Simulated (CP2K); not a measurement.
# CH4BGaO2 (SMILES [OH][Ga]1[BH]O[CH2]1): GFN2-xTB

What is the vertical electron affinity of CH4BGaO2 at GFN2-xTB? The job is set up through an ASE script.

The calculation is run with CP2K 2026.2.

1 further run of the same task is left out (set aside as unsound or not needed).

### 1 Starting point

The species is CH4BGaO2 (9 atoms), meant as a singlet with charge 0. As SMILES, `[OH][Ga]1[BH]O[CH2]1`. The coordinates come from a PBE0-D4/def2-TZVP relaxation. This is one conformer, not always the lowest.

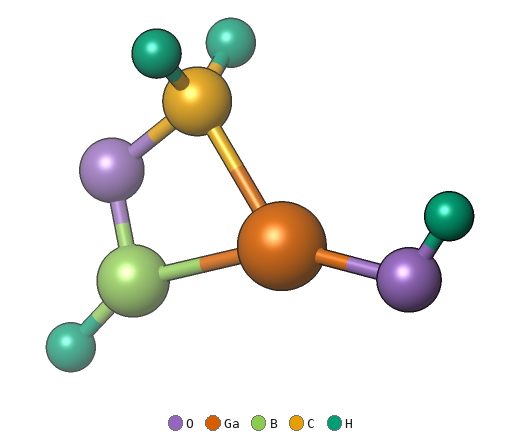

The structure, seen from a chosen angle (oxygen purple, gallium orange, boron green, carbon amber, hydrogen teal).

### 2 Energy and forces at GFN2-xTB

Input file molecule.xyz:

```xyz
9

O     -0.140900     2.668400    -0.180000
Ga     0.206000     0.920500    -0.222600
B      1.299500    -0.808200    -0.735000
O      0.383300    -1.546100    -0.084800
C     -0.698300    -0.762500     0.515200
H     -0.939100     2.905000     0.298100
H      2.237800    -1.312200    -1.273600
H     -0.704200    -0.956900     1.589800
H     -1.644100    -1.108100     0.092800
```

Input file cp2k_ase.py:

```python
import numpy as np
from ase.io import read
from ase.calculators.cp2k import CP2K

atoms = read("molecule.xyz")
atoms.set_cell([19.9, 20.5, 18.9])
atoms.center()
inp = """
&FORCE_EVAL
  METHOD Quickstep
  &DFT
    &QS
      METHOD XTB
      EPS_DEFAULT 1.0E-10
      &XTB
        GFN_TYPE TBLITE
        &TBLITE
          METHOD GFN2
        &END TBLITE
        CHECK_ATOMIC_CHARGES F
      &END XTB
    &END QS
    &POISSON
      PERIODIC NONE
      POISSON_SOLVER ANALYTIC
    &END POISSON
    &SCF
      SCF_GUESS ATOMIC
      EPS_SCF 1.0E-07
      MAX_SCF 150
      ADDED_MOS 8
      &DIAGONALIZATION
        ALGORITHM STANDARD
      &END DIAGONALIZATION
      &MIXING
        METHOD DIRECT_P_MIXING
        ALPHA 0.4
      &END MIXING
      &SMEAR ON
        METHOD FERMI_DIRAC
        ELECTRONIC_TEMPERATURE [K] 300
      &END SMEAR
    &END SCF
    &PRINT
      &MOMENTS
        PERIODIC F
        REFERENCE COM
        MAX_MOMENT 1
      &END MOMENTS
      &MO ON
        ENERGIES T
        OCCUPATION_NUMBERS T
        NDIGITS 6
        &EACH
          QS_SCF 0
        &END EACH
        ADD_LAST NUMERIC
      &END MO
      &HIRSHFELD OFF
      &END HIRSHFELD
    &END PRINT
  &END DFT
  &SUBSYS
  &END SUBSYS
&END FORCE_EVAL
"""
cp2k = CP2K(command="cp2k.psmp -s", label="job", inp=inp, basis_set=None, basis_set_file=None, potential_file=None, pseudo_potential=None, xc=None, cutoff=None, max_scf=None, charge=None, uks=False,
            force_eval_method=None, print_level="LOW", poisson_solver=None, stress_tensor=False)
atoms.calc = cp2k
e = atoms.get_potential_energy()
f = atoms.get_forces()
print(f"energy = {e:.6f} eV")
print("forces (eV/angstrom):")
for s, v in zip(atoms.get_chemical_symbols(), f):
    print(f"{s:2s} {v[0]:10.5f} {v[1]:10.5f} {v[2]:10.5f}")
```

On the command line:

```sh
OMP_NUM_THREADS=1 python cp2k_ase.py
```

The program printed:

```text
energy = -401.558535 eV
forces (eV/angstrom):
O    -0.41160   -0.37136    0.29614
Ga    0.75800    0.89966   -0.56714
B    -0.28759   -1.83229    0.36581
O     0.70184    2.03699   -0.64720
C    -0.17681   -0.76797    0.19126
H     0.11667    0.36958   -0.11054
H    -0.48083    0.25165    0.27681
H    -0.10389   -0.29203    0.10566
H    -0.11579   -0.29424    0.08920
```

job.out:

```text
CP2K| version string:                                       CP2K version 2026.2
 CP2K| Input file name                                                   job.inp

 GLOBAL| Basis set file name                                           BASIS_SET
 GLOBAL| Potential file name                                           POTENTIAL
 GLOBAL| Coordinate file name                                      __STD_INPUT__
 GLOBAL| Method name                                                        CP2K
 GLOBAL| Project name                                                        job
 GLOBAL| Run type                                                   ENERGY_FORCE
 GLOBAL| FFT library                                                       FFTW3
 GLOBAL| Diagonalization library                                       ScaLAPACK
 GLOBAL| Global print level                                                  LOW
 GLOBAL| Total number of message passing processes                             1
 GLOBAL| Number of threads for this process                                    1
 GLOBAL| CPU model name                                                  UNKNOWN

 GENERATE|  Preliminary Number of Bonds generated:                             0
 GENERATE|  Achieved consistency in connectivity generation.

 *** WARNING in qs_kind_types.F:2330 :: Information provided in the input ***
 *** file regarding BASIS for KIND <O> will be ignored!                   ***

 *** WARNING in qs_kind_types.F:2330 :: Information provided in the input ***
 *** file regarding BASIS for KIND <Ga> will be ignored!                  ***

 *** WARNING in qs_kind_types.F:2330 :: Information provided in the input ***
 *** file regarding BASIS for KIND <B> will be ignored!                   ***

 *** WARNING in qs_kind_types.F:2330 :: Information provided in the input ***
 *** file regarding BASIS for KIND <C> will be ignored!                   ***

 *** WARNING in qs_kind_types.F:2330 :: Information provided in the input ***
[... 81 lines left out ...]
  *** SCF run converged in    19 steps ***
[... 2 lines left out ...]
  Repulsive potential energy:                                   0.08971892284089
[... 1 line left out ...]
  Self-consistent dispersion energy:                           -0.00428057810593
[... 2 lines left out ...]
  Electronic entropic energy:                                  -0.00000000000000
[... 2 lines left out ...]
  Total energy:                                               -14.75700528352197
[... 2 lines left out ...]
 TB_DIPOLE| Dipole type                                             non-periodic
[... 1 line left out ...]
 TB_DIPOLE| Moment [a.u.]          -0.16246358      -0.00230313       0.10210008
[... 1 line left out ...]
 TB_DIPOLE| Derivative [a.u.]       0.00000000       0.00000000       0.00000000
[... 13 lines left out ...]
 ENERGY| Total FORCE_EVAL ( QS ) energy [hartree]            -14.757005283521968

 -------------------------------------------------------------------------------
 -                                                                             -
 -                                T I M I N G                                  -
 -                                                                             -
 -------------------------------------------------------------------------------
 SUBROUTINE                       CALLS  ASD         SELF TIME        TOTAL TIME
                                MAXIMUM       AVERAGE  MAXIMUM  AVERAGE  MAXIMUM
 CP2K                                 1  1.0    0.035    0.035    0.075    0.075
 qs_forces                            1  2.0    0.000    0.000    0.031    0.031
 qs_energies                          1  3.0    0.000    0.000    0.029    0.029
 scf_env_do_scf                       1  4.0    0.000    0.000    0.026    0.026
 scf_env_do_scf_inner_loop           19  5.0    0.003    0.003    0.026    0.026
 qs_scf_new_mos                      19  6.0    0.000    0.000    0.017    0.017
 cp_dbcsr_plus_fm_fm_t               21  7.9    0.000    0.000    0.010    0.010
 calculate_dm_sparse                 20  7.0    0.000    0.000    0.009    0.009
 dbcsr_multiply_generic              21  8.9    0.000    0.000    0.007    0.007
 read_input                           1  2.0    0.003    0.003    0.005    0.005
 rebuild_ks_matrix                   20  6.8    0.000    0.000    0.005    0.005
 build_tblite_ks_matrix              20  7.8    0.004    0.004    0.005    0.005
 qs_ks_update_qs_env                 19  6.0    0.000    0.000    0.004    0.004
 make_m2s                            42  9.9    0.000    0.000    0.004    0.004
 copy_dbcsr_to_fm                    39  7.4    0.000    0.000    0.004    0.004
 -------------------------------------------------------------------------------

 -------------------------------------------------------------------------------
```

Wall time 0.68 s (1 thread of Arm Neoverse V2, shared host).

### 3 The doublet anion at the same level

molecule.xyz is that of step 2.

Input file cp2k_ase.py:

```python
import numpy as np
from ase.io import read
from ase.calculators.cp2k import CP2K

atoms = read("molecule.xyz")
atoms.set_cell([19.9, 20.5, 18.9])
atoms.center()
template = """
&FORCE_EVAL
   METHOD QS
   &DFT
      CHARGE -1
      MULTIPLICITY 2
      UNRESTRICTED_KOHN_SHAM T
      &QS
         METHOD XTB
         EPS_DEFAULT 1.0E-10
         &XTB
            GFN_TYPE TBLITE
            &TBLITE
               METHOD GFN2
            &END TBLITE
            CHECK_ATOMIC_CHARGES F
         &END XTB
      &END QS
      # no periodic images
      &POISSON
         PERIODIC NONE
         POISSON_SOLVER ANALYTIC
      &END POISSON
      # self-consistent field
      &SCF
         SCF_GUESS ATOMIC
         EPS_SCF 1.0E-07
         MAX_SCF 150
         ADDED_MOS 4
         &DIAGONALIZATION
            ALGORITHM STANDARD
         &END DIAGONALIZATION
         &MIXING
            METHOD DIRECT_P_MIXING
            ALPHA 0.4
         &END MIXING
      &END SCF
      # extra output
      &PRINT
         &MOMENTS
            PERIODIC F
            REFERENCE COM
            MAX_MOMENT 1
         &END MOMENTS
         &MO ON
            ENERGIES T
            OCCUPATION_NUMBERS T
            NDIGITS 6
            &EACH
               QS_SCF 0
            &END EACH
            ADD_LAST NUMERIC
         &END MO
         &HIRSHFELD OFF
         &END HIRSHFELD
      &END PRINT
   &END DFT
   &SUBSYS
   &END SUBSYS
&END FORCE_EVAL
"""
calculator = CP2K(command="cp2k.psmp -s", label="run", inp=template, basis_set=None, basis_set_file=None, potential_file=None, pseudo_potential=None, xc=None, cutoff=None, max_scf=None, charge=None, uks=False,
            force_eval_method=None, print_level="LOW", poisson_solver=None, stress_tensor=False)
atoms.calc = calculator
print("E / eV:", round(atoms.get_potential_energy(), 6))
forces = atoms.get_forces()
print(np.array2string(forces, precision=5, suppress_small=True))
print("largest force / (eV/A): %.4f" % np.linalg.norm(forces, axis=1).max())
```

On the command line:

```sh
OMP_NUM_THREADS=1 python cp2k_ase.py
```

The program printed:

```text
E / eV: -405.017902
[[-0.88902  0.8897   0.47119]
 [ 2.16494 -0.89294 -1.27678]
 [ 1.43951  1.96129 -1.09551]
 [-2.65174 -1.15894  1.77916]
 [ 0.39552 -0.58159 -0.18443]
 [ 0.1548   0.29867 -0.12724]
 [-0.14251  0.24972  0.06233]
 [-0.14531 -0.36839  0.32857]
 [-0.3262  -0.39754  0.04272]]
largest force / (eV/A): 3.3971
```

run.out:

```text
CP2K| version string:                                       CP2K version 2026.2
 CP2K| Input file name                                                   run.inp

 GLOBAL| Basis set file name                                           BASIS_SET
 GLOBAL| Potential file name                                           POTENTIAL
 GLOBAL| Coordinate file name                                      __STD_INPUT__
 GLOBAL| Method name                                                        CP2K
 GLOBAL| Project name                                                        run
 GLOBAL| Run type                                                   ENERGY_FORCE
 GLOBAL| FFT library                                                       FFTW3
 GLOBAL| Diagonalization library                                       ScaLAPACK
 GLOBAL| Global print level                                                  LOW
 GLOBAL| Total number of message passing processes                             1
 GLOBAL| Number of threads for this process                                    1
 GLOBAL| CPU model name                                                  UNKNOWN

 GENERATE|  Preliminary Number of Bonds generated:                             0
 GENERATE|  Achieved consistency in connectivity generation.

 *** WARNING in qs_kind_types.F:2330 :: Information provided in the input ***
 *** file regarding BASIS for KIND <O> will be ignored!                   ***

 *** WARNING in qs_kind_types.F:2330 :: Information provided in the input ***
 *** file regarding BASIS for KIND <Ga> will be ignored!                  ***

 *** WARNING in qs_kind_types.F:2330 :: Information provided in the input ***
 *** file regarding BASIS for KIND <B> will be ignored!                   ***

 *** WARNING in qs_kind_types.F:2330 :: Information provided in the input ***
 *** file regarding BASIS for KIND <C> will be ignored!                   ***

 *** WARNING in qs_kind_types.F:2330 :: Information provided in the input ***
[... 89 lines left out ...]
  *** SCF run converged in    19 steps ***
[... 2 lines left out ...]
  Repulsive potential energy:                                   0.08971892284089
[... 1 line left out ...]
  Self-consistent dispersion energy:                           -0.00515658917109
[... 2 lines left out ...]
  Electronic entropic energy:                                  -0.00002862596164
[... 2 lines left out ...]
  Total energy:                                               -14.88413466944068
[... 2 lines left out ...]
 TB_DIPOLE| Dipole type                                             non-periodic
[... 1 line left out ...]
 TB_DIPOLE| Moment [a.u.]          -0.37253902       0.82713795       0.15034474
[... 1 line left out ...]
 TB_DIPOLE| Derivative [a.u.]       0.00000000       0.00000000       0.00000000
[... 23 lines left out ...]
 ENERGY| Total FORCE_EVAL ( QS ) energy [hartree]            -14.884134669440677

 -------------------------------------------------------------------------------
 -                                                                             -
 -                                T I M I N G                                  -
 -                                                                             -
 -------------------------------------------------------------------------------
 SUBROUTINE                       CALLS  ASD         SELF TIME        TOTAL TIME
                                MAXIMUM       AVERAGE  MAXIMUM  AVERAGE  MAXIMUM
 CP2K                                 1  1.0    0.029    0.029    0.089    0.089
 qs_forces                            1  2.0    0.000    0.000    0.051    0.051
 qs_energies                          1  3.0    0.000    0.000    0.049    0.049
 scf_env_do_scf                       1  4.0    0.000    0.000    0.045    0.045
 scf_env_do_scf_inner_loop           19  5.0    0.004    0.004    0.045    0.045
 qs_scf_new_mos                      19  6.0    0.000    0.000    0.031    0.031
 cp_dbcsr_plus_fm_fm_t               42  7.9    0.000    0.000    0.018    0.018
 calculate_dm_sparse                 40  7.0    0.000    0.000    0.017    0.017
 dbcsr_multiply_generic              42  8.9    0.001    0.001    0.013    0.013
 rebuild_ks_matrix                   20  6.8    0.000    0.000    0.007    0.007
 build_tblite_ks_matrix              20  7.8    0.006    0.006    0.007    0.007
 make_m2s                            84  9.9    0.000    0.000    0.007    0.007
 qs_ks_update_qs_env                 19  6.0    0.000    0.000    0.007    0.007
 copy_dbcsr_to_fm                    76  7.4    0.000    0.000    0.007    0.007
 qs_diis_b_step                      18  7.0    0.000    0.000    0.006    0.006
 -------------------------------------------------------------------------------

 -------------------------------------------------------------------------------
```

Run time: 0.68 s. Hardware: 1 thread of Arm Neoverse V2, shared host.

### 4 What came out

Level: GFN2-xTB.

| quantity | value |
| --- | --- |
| singlet CH4BGaO2: total energy | -14.75701 Eh |
| singlet CH4BGaO2: dipole moment (from atomic charges alone) | 0.49 D |
| singlet CH4BGaO2: HOMO energy | -10.01 eV |
| singlet CH4BGaO2: LUMO energy | -6.77 eV |
| singlet CH4BGaO2: HOMO–LUMO gap | 3.25 eV |
| doublet anion: total energy | -14.88413 Eh |
| doublet anion: HOMO energy (highest over α and β) | -0.40 eV |
| doublet anion: LUMO energy (lowest over α and β) | -0.08 eV |
| vertical electron affinity (to the doublet anion) | 3.459 eV |

At fixed nuclei the extra electron is bound by 3.46 eV (334 kJ/mol). A minimal valence basis can't be trusted even for the sign of an electron affinity. No empirical shift is applied, and without it xTB methods put this difference several eV too high. The dipole (singlet CH4BGaO2) comes from point charges on the atoms alone, without atomic dipoles, so it is partial.
